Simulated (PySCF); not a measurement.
C5H11NO2

```xyz
19

C    -2.7955    0.3687    0.1427
N    -1.4210    0.3311   -0.0361
C    -1.1574   -0.2820   -1.2570
O    -1.9797   -0.3959   -2.1397
C     0.2645   -0.7847   -1.5568
C     1.4068    0.0173   -0.9235
O     1.2898   -0.2817    0.4917
C     2.4355    0.1940    1.2377
H    -3.2632    1.4245    0.0277
H    -2.9884    0.1823    1.1536
H    -3.3935   -0.2519   -0.5971
H    -0.8567   -0.0462    0.7820
H     0.3847   -1.7795   -1.3670
H     0.3798   -0.7624   -2.6624
H     1.3761    1.1310   -1.1375
H     2.3705   -0.4067   -1.1603
H     3.2913   -0.1817    0.6328
H     2.4576    1.3023    1.4521
H     2.3653   -0.3179    2.2009
```

Geometry: GFN2-xTB, MD frame at 250 fs, 600 K.

Theory: PBE0/pcSseg-1, SCF density, gas phase, non-relativistic (PySCF 2.14.0).

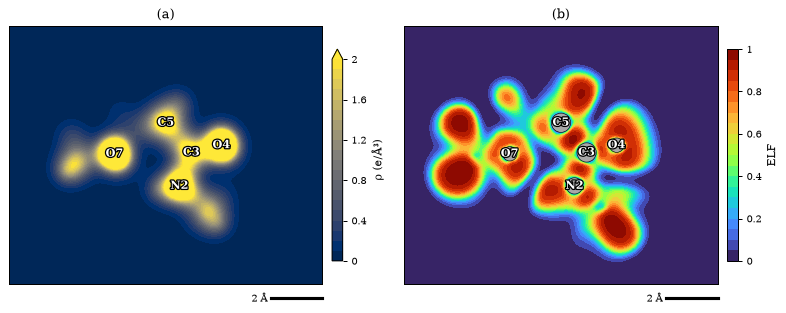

Figure 1. (a) total electron density; (b) electron localisation function on the plane of atoms N2, C3 and O4. Grey discs cover the atomic cores in the ELF map.

Interpret the plot.

Answer. Atoms in the plane: N, C and O.
C–O (1.21 Å): ρ at the midpoint is about 3.3 e/Å³; the ELF peaks at about 0.85 between the atoms (a multiple bond).
C–N (1.39 Å): the density is about 2.2 e/Å³ at the midpoint; the ELF peaks at about 0.90 between the atoms; a covalent bond.
C–C (1.54 Å): the density is about 1.6 e/Å³ at the midpoint; the ELF peaks at about 0.95 between the atoms; localised, covalent bonding.
The ELF also peaks beside O4, away from the bonds: lone-pair regions.

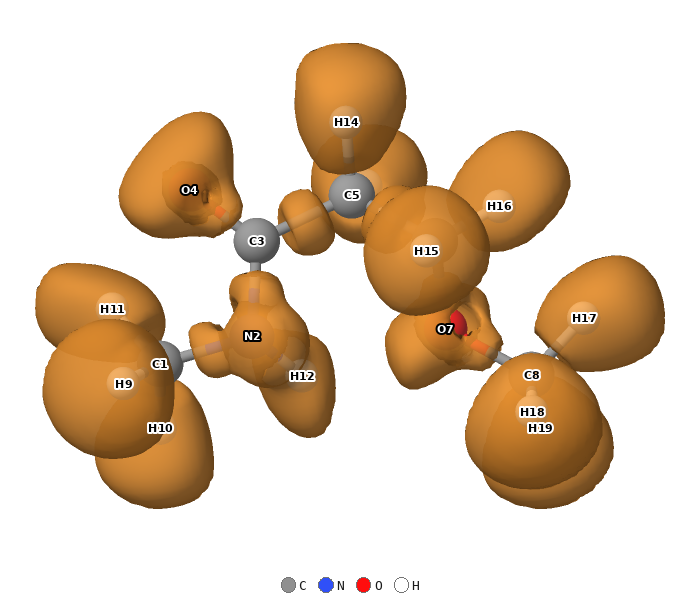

Figure 2. Isosurface of the electron localisation function at 0.75 (orange), seen across its widest extent. Core shells and regions of very low density are left out.

Where are the electrons localised?

Answer. At this value the surface marks out two regions between bonded C–C atoms (shared pairs), ten regions around hydrogen nuclei, two regions on O in which the atom's valence shell and bonds are merged and one joined region spread over several atoms (H, N), in which their bonds and any lone pairs are merged.

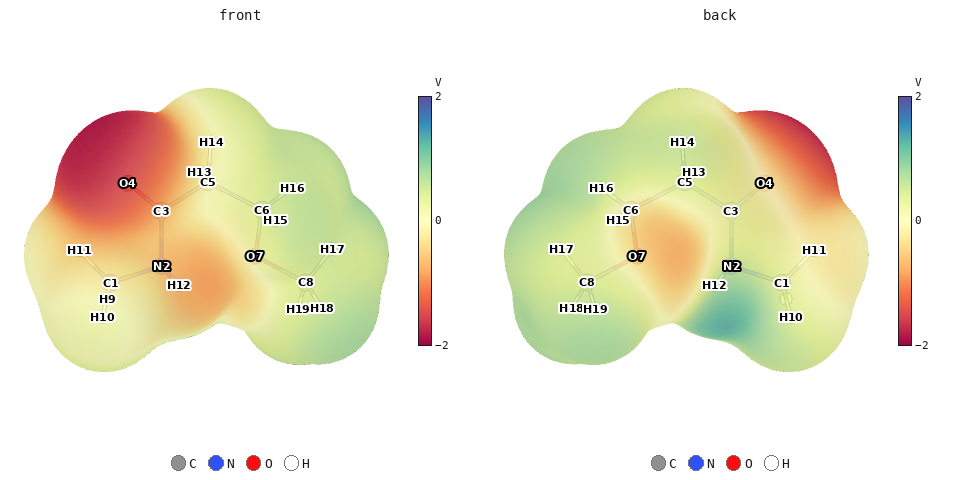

Figure 3. The molecular electrostatic potential painted on the density surface at 0.001 e/bohr³, seen from the front and from behind; the colour scale runs from red (negative) to blue (positive).

Which sites attract a positive test charge, and which a negative one?

Answer. A positive charge is drawn to the negative regions and a negative charge to the positive ones. The most negative region (about −1.8 V) lies over O4, the most positive (about +1.2 V) over H12. O4 is a likely acceptor of a hydrogen bond.

The PBE0/pcSseg-1 NMR shielding run behind this (19 atoms in its input) needed 1.7 min on one thread (processor not recorded).
